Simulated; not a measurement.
## Pt (charge +1.5): atomic calculation

- system: Pt with charge +1.5 in the configuration [Xe] 4f14 5d8.5 (both spins equally filled).
- method: scalar-relativistic Kohn-Sham, r2SCAN, spin-polarised, spherical densities, finite nucleus (the in-house radial solver)

The program's output:
```
1s      1   1.0000       -2885.22935105
2s      1   1.0000        -508.32593099
2p      1   3.0000        -440.58156433
3s      1   1.0000        -120.20200030
3p      1   3.0000        -100.38391385
3d      1   5.0000         -78.83275029
4s      1   1.0000         -26.47456075
4p      1   3.0000         -19.94703028
4d      1   5.0000         -11.97301935
4f      1   7.0000          -3.13036849
5s      1   1.0000          -4.34465257
5p      1   3.0000          -2.64147011
5d      1   4.2500          -0.73536960
1s      2   1.0000       -2885.22935105
2s      2   1.0000        -508.32593099
2p      2   3.0000        -440.58156433
3s      2   1.0000        -120.20200030
3p      2   3.0000        -100.38391385
3d      2   5.0000         -78.83275029
4s      2   1.0000         -26.47456075
4p      2   3.0000         -19.94703028
4d      2   5.0000         -11.97301935
4f      2   7.0000          -3.13036849
5s      2   1.0000          -4.34465257
5p      2   3.0000          -2.64147011
5d      2   4.2500          -0.73536960
Etot -18411.105665732077
Ekin 20524.485106465254
Encl -45704.872923853705
Eh 7123.647976738253
Exc -354.3658250818812
err 4.580017841429239e-06
it 12
```

Orbitals:

```csv
orbital,occupation,energy (eV),⟨r⟩ (bohr),outer maximum (bohr)
1s up,1,−78511.1,0.01715,0.0106
1s down,1,−78511.1,0.01715,0.0106
2s up,1,−13832.3,0.07235,0.0612
2s down,1,−13832.3,0.07235,0.0612
2p up,3,−11988.8,0.06523,0.0506
2p down,3,−11988.8,0.06523,0.0506
3s up,1,−3270.9,0.1869,0.172
3s down,1,−3270.9,0.1869,0.172
3p down,3,−2731.6,0.1880,0.172
3p up,3,−2731.6,0.1880,0.172
3d up,5,−2145.1,0.1705,0.140
3d down,5,−2145.1,0.1705,0.140
4s down,1,−720.409,0.4150,0.390
4s up,1,−720.409,0.4150,0.390
4p down,3,−542.786,0.4416,0.410
4p up,3,−542.786,0.4416,0.410
4d down,5,−325.802,0.4681,0.418
4d up,5,−325.802,0.4681,0.418
5s up,1,−118.224,0.9562,0.870
5s down,1,−118.224,0.9562,0.870
4f down,7,−85.182,0.5161,0.386
4f up,7,−85.182,0.5161,0.386
5p down,3,−71.878,1.105,0.978
5p up,3,−71.878,1.105,0.978
5d down,4.25,−20.010,1.587,1.25
5d up,4.25,−20.010,1.587,1.25
```

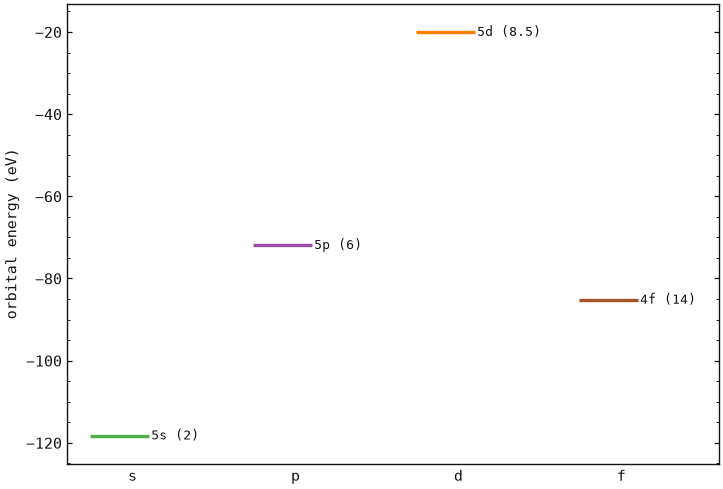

Fig. 1: The outer levels are drawn by angular momentum (occupations in brackets). The highest occupied level is 5d at −20.0 eV. The highest 3 occupied levels, from the top down, are 5d (−20.0 eV), 5p (−71.9 eV), 4f (−85.2 eV).

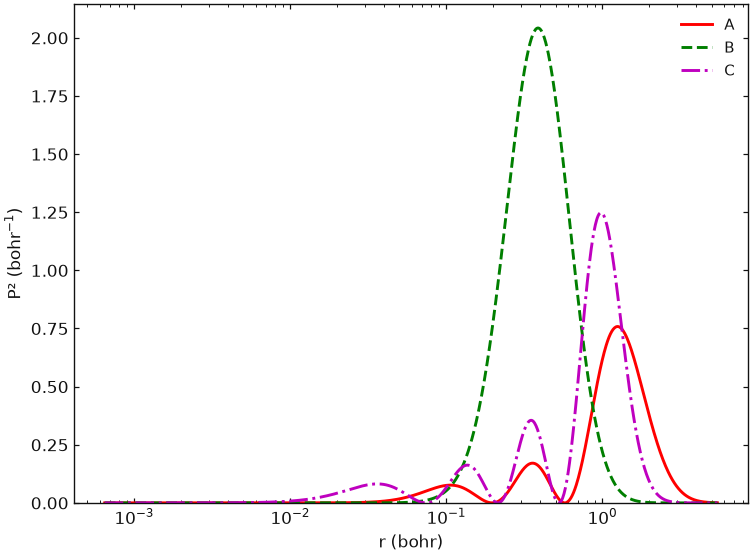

Fig. 2: The radial probability densities P² of 5d, 4f and 5p. A is 5d; B is 4f; C is 5p. 4f: outer maximum at 0.386 bohr, ⟨r⟩ = 0.516 bohr, 0 nodes, eigenvalue −85.2 eV; 5p: outer maximum at 0.978 bohr, ⟨r⟩ = 1.11 bohr, 3 nodes, eigenvalue −71.9 eV; 5d: outer maximum at 1.25 bohr, ⟨r⟩ = 1.59 bohr, 2 nodes, eigenvalue −20.0 eV.

Input file:
```
Z 78
configuration [Xe] 4f14 5d4.25 5d4.25
relativity scalar-relativistic
functional r2scan,r2scan
spin polarised
nucleus finite rms 5.427 fm
c 137.035999084
```

Energies in input and log are in hartree, lengths in bohr (the nuclear radius in fm).

Summary:

- outcome: converged
- total energy: −18411.1057 hartree
- kinetic energy: 20524.4851 hartree
- electron–nucleus energy: −45704.8729 hartree
- Hartree energy: 7123.6480 hartree
- exchange–correlation energy: −354.365825 hartree
- radius at density 0.001 e/bohr³: 3.67 bohr
- SCF iterations: 12
- hardware: 1 CPU thread, shared host

The run behind this needed 0.23 s on one thread (processor not recorded).
